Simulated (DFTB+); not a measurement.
# Geometry relaxation, with input and output: C$_{3}$H$_{6}$BGa

System: C$_{3}$H$_{6}$BGa.
Method: GFN2-xTB, R-SCC, dispersion built in (DFTB+ 25.1).

The geometry comes from this level: GFN2-xTB.

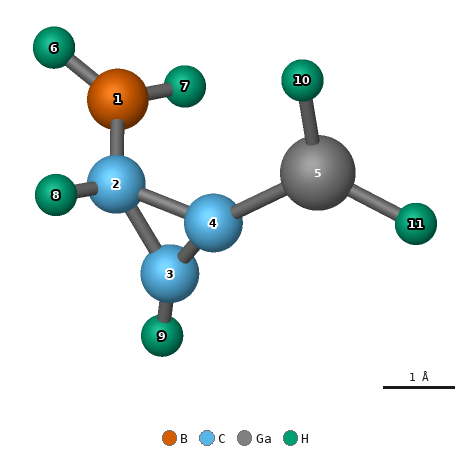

**Figure 1.** The input geometry (ball-and-stick view, seen at a tilt; atoms are numbered from 1 in the order of the input). Sticks mark near contacts.

The input (dftb_in.hsd)
```
# GFN2-XTB geometry optimisation
Geometry = GenFormat {
  11 C
  B C Ga H
     1  1     -0.107960      1.313560      1.348710
     2  2      0.126740     -0.170840      1.081560
     3  2     -0.967810     -1.062760      0.531090
     4  2     -0.116260     -0.726800     -0.388180
     5  3      0.602940     -0.369390     -2.182640
     6  4      0.491390      1.870780      2.184240
     7  4     -0.887250      1.891720      0.687240
     8  4      0.886570     -0.706610      1.652280
     9  4     -1.816140     -1.604600      0.875410
    10  4      1.953550      0.410680     -2.321130
    11  4     -0.165760     -0.845750     -3.468580
}

Driver = GeometryOptimisation {
  Optimiser = LBFGS {}
  MaxSteps = 100
  Convergence = {
    GradElem = 0.001
  }
  AppendGeometries = Yes
}

Hamiltonian = xTB {
  Method = "GFN2-xTB"
}

Analysis = {
  PrintForces = Yes
}

Options = {
  WriteResultsTag = Yes
}

ParserOptions = {
  ParserVersion = 14
}
```

Hardware: 1 thread of Intel Xeon (Granite Rapids), 32 GiB of memory available, shared host.

Run as:
```bash
dftb+ > dftb.out
```

The program's output
```
|  DFTB+ development version (commit: a23bfb2)

Reading input file 'dftb_in.hsd'
Parser version: 14

--------------------------------------------------------------------------------

Processed input in HSD format written to 'dftb_pin.hsd'

Starting initialization...
--------------------------------------------------------------------------------
OpenMP threads:              1
Chosen random seed:          541356147
Current stacksize:           unlimited
Mode:                        Geometry optimisation relaxation
Self consistent charges:     Yes
SCC-tolerance:                 0.100000E-04
Max. scc iterations:                    100
Shell resolved Hubbard:      Yes
Spin polarisation:           No
Nr. of up electrons:            12.000000
Nr. of down electrons:          12.000000
Periodic boundaries:         No
Electronic solver:           Relatively robust
Mixer:                       Broyden mixer
Mixing parameter:                  0.200000
Nr. of chrg. vec. in memory:            100
Max. SCC-cycles:                        100
Max. nr. of geometry steps:             100
tblite library version:      0.3.0
-> parametrization:          GFN2-xTB
-> repulsion:                Yes
-> dispersion:               Yes
-> halogen bonding:          No
-> electrostatics:           Yes
   -> isotropic:             Yes
   -> anisotropic:           Yes
   -> third-order:           Yes
Electronic temperature:              0.950045E-03 H      0.258520E-01 eV
Initial charges:             Set automatically (system chrg:   0.000E+00)
Included shells:             B:  s, p
                             C:  s, p
                            Ga:  s, p, d
                             H:  s
Extra options:
                             Mulliken analysis
                             Force calculation
Force type                   original

--------------------------------------------------------------------------------

***  Geometry step: 0

 iSCC Total electronic   Diff electronic      SCC error
    1   -0.11837451E+02    0.00000000E+00    0.28346014E+01
    2   -0.11908460E+02   -0.11837451E+02    0.23067910E+01
    3   -0.11886738E+02   -0.71009692E-01    0.88434952E+00
    4   -0.11931028E+02    0.21721917E-01    0.33133528E+00
    5   -0.11934672E+02   -0.44289163E-01    0.87252948E-01
    6   -0.11935864E+02   -0.36443712E-02    0.68818097E-01
    7   -0.11936557E+02   -0.11925411E-02    0.28595999E-01
    8   -0.11936625E+02   -0.69267803E-03    0.16018539E-01
    9   -0.11936863E+02   -0.67974771E-04    0.71932541E-02
   10   -0.11936826E+02   -0.23753964E-03    0.30342277E-02
   11   -0.11936848E+02    0.36965969E-04    0.98300443E-03
   12   -0.11936848E+02   -0.21930775E-04    0.36736397E-03
   13   -0.11936846E+02   -0.60003218E-06    0.96037233E-04
   14   -0.11936846E+02    0.18797693E-05    0.25690077E-04
   15   -0.11936846E+02    0.42941011E-06    0.14350809E-04
   16   -0.11936846E+02   -0.60712821E-08    0.42547314E-05

Total Energy:                      -11.7668164394 H         -320.1914 eV
Extrapolated to 0K:                -11.7668164394 H         -320.1914 eV
Total Mermin free energy:          -11.7668164394 H         -320.1914 eV
Force related energy:              -11.7668164394 H         -320.1914 eV

total energy  -1.1766816E+01 H       energy change -1.1766816E+01 H
gradient norm  2.4837216E-04 H/a0    max. gradient  1.0865175E-04 H/a0
step length    0.0000000E+00 a0      max. step      0.0000000E+00 a0

Geometry converged

--------------------------------------------------------------------------------
--------------------------------------------------------------------------------
--------------------------------------------------------------------------------
Missing                                +       0.01 (100.0%)       0.01 (100.0%)
Total                                  =       0.01 (100.0%)       0.01 (100.0%)
--------------------------------------------------------------------------------
```

File detailed.out
```
Fermi distribution function

Geometry optimization step: 0

********************************************************************************
 iSCC Total electronic   Diff electronic      SCC error
   16   -0.11936846E+02   -0.60712821E-08    0.42547314E-05
********************************************************************************

 Total charge:    -0.00000000

 Atomic gross charges (e)
 Atom           Charge
    1       0.22306870
    2      -0.09053663
    3      -0.00096051
    4      -0.05770522
    5       0.17538801
    6      -0.09532858
    7      -0.10743251
    8       0.01601322
    9       0.06723114
   10      -0.06575371
   11      -0.06398392

Nr. of electrons (up):     24.00000000
Atom populations (up)
 Atom       Population
    1       2.77693130
    2       4.09053663
    3       4.00096051
    4       4.05770522
    5       2.82461199
    6       1.09532858
    7       1.10743251
    8       0.98398678
    9       0.93276886
   10       1.06575371
   11       1.06398392

l-shell populations (up)
 Atom Sh.   l       Population
    1   1   0       0.93917974
    1   2   1       1.83775156
    2   1   0       1.06727516
    2   2   1       3.02326147
    3   1   0       1.08202131
    3   2   1       2.91893920
    4   1   0       1.17087027
    4   2   1       2.88683495
    5   1   0       1.51016751
    5   2   1       0.97590045
    5   3   2       0.33854402
    6   1   0       1.09532858
    7   1   0       1.10743251
    8   1   0       0.98398678
    9   1   0       0.93276886
   10   1   0       1.06575371
   11   1   0       1.06398392

Orbital populations (up)
 Atom Sh.   l   m       Population  Label
    1   1   0   0       0.93917974  s
    1   2   1  -1       0.78120836  p_y
    1   2   1   0       0.55769106  p_z
    1   2   1   1       0.49885214  p_x
    2   1   0   0       1.06727516  s
    2   2   1  -1       1.03647476  p_y
    2   2   1   0       0.95915873  p_z
    2   2   1   1       1.02762798  p_x
    3   1   0   0       1.08202131  s
    3   2   1  -1       0.94861336  p_y
    3   2   1   0       1.06019601  p_z
    3   2   1   1       0.91012983  p_x
    4   1   0   0       1.17087027  s
    4   2   1  -1       0.98860394  p_y
    4   2   1   0       0.88159300  p_z
    4   2   1   1       1.01663801  p_x
    5   1   0   0       1.51016751  s
    5   2   1  -1       0.15620196  p_y
    5   2   1   0       0.44527932  p_z
    5   2   1   1       0.37441917  p_x
    5   3   2  -2       0.11955466  d_xy
    5   3   2  -1       0.10093167  d_yz
    5   3   2   0       0.06541588  d_z2
    5   3   2   1       0.02050502  d_xz
    5   3   2   2       0.03213679  d_x2-y2
    6   1   0   0       1.09532858  s
    7   1   0   0       1.10743251  s
    8   1   0   0       0.98398678  s
    9   1   0   0       0.93276886  s
   10   1   0   0       1.06575371  s
   11   1   0   0       1.06398392  s

Fermi level:                        -0.3233985027 H           -8.8001 eV
Band energy:                       -11.7019704089 H         -318.4268 eV
TS:                                  0.0000000000 H            0.0000 eV
Band free energy (E-TS):           -11.7019704089 H         -318.4268 eV
Extrapolated E(0K):                -11.7019704089 H         -318.4268 eV
Input / Output electrons (q):     24.0000000000     24.0000000000

Energy H0:                         -11.9804420541 H         -326.0044 eV
Energy SCC:                          0.0435962660 H            1.1863 eV
Total Electronic energy:           -11.9368457881 H         -324.8181 eV
Repulsive energy:                    0.1765507971 H            4.8042 eV
Total energy:                      -11.7668164394 H         -320.1914 eV
Extrapolated to 0:                 -11.7668164394 H         -320.1914 eV
Total Mermin free energy:          -11.7668164394 H         -320.1914 eV
Force related energy:              -11.7668164394 H         -320.1914 eV

Non-constrained calculation

SCC converged

Full geometry written in geo_end.{xyz|gen}

Total Forces
    1      0.000045713139     -0.000001455968      0.000106005216
    2      0.000010296146     -0.000003219173     -0.000027821141
    3     -0.000108651747     -0.000033699676      0.000011280045
    4      0.000035150964      0.000054429560      0.000015223264
    5     -0.000058212421      0.000029024144      0.000019165571
    6     -0.000005081193     -0.000009913486      0.000000245558
    7     -0.000010847323      0.000003877142      0.000008877384
    8      0.000013555350      0.000018485401     -0.000062186658
    9      0.000017487681      0.000024951127     -0.000042943489
   10     -0.000029283463     -0.000002811084     -0.000047050919
   11      0.000089872867     -0.000079667987      0.000019205168

Maximal derivative component:        0.108652E-03 au

Dipole moment:   -0.20677066   -0.47921310   -0.04041020 au
Dipole moment:   -0.52555863   -1.21803830   -0.10271250 Debye

Geometry converged
```

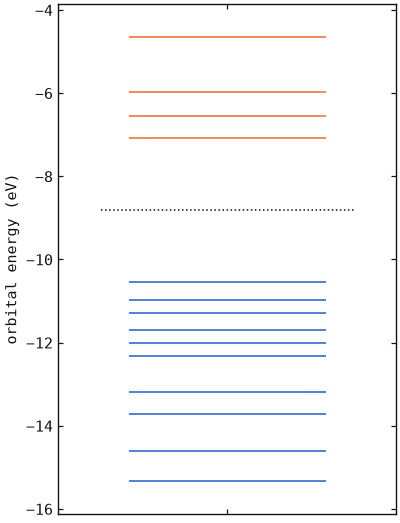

**Figure 2.** Orbital energies near the frontier; the dotted line parts filled from empty levels, and levels within 0.02 eV of each other stand side by side. Highest filled −10.53 eV, lowest empty −7.07 eV, 3.46 eV apart.

Key numbers

```json
{"quantity": "outcome", "value": "converged"}
{"quantity": "Mermin free energy", "value": "−11.766816 hartree"}
{"quantity": "basis functions", "value": "31"}
{"quantity": "largest force", "value": "0.006 eV/Å"}
{"quantity": "HOMO", "value": "−10.53 eV"}
{"quantity": "LUMO", "value": "−7.07 eV"}
{"quantity": "dipole moment", "value": "1.33 D"}
{"quantity": "peak memory", "value": "0.073 GiB"}
```

Remarks

Settings chosen away from the usual ones: optimiser.

The DFTB+ run behind this (11 atoms in its input) took 0.04 s on one thread of Intel Xeon 6975P-C (Granite Rapids). The machine was shared with other jobs.
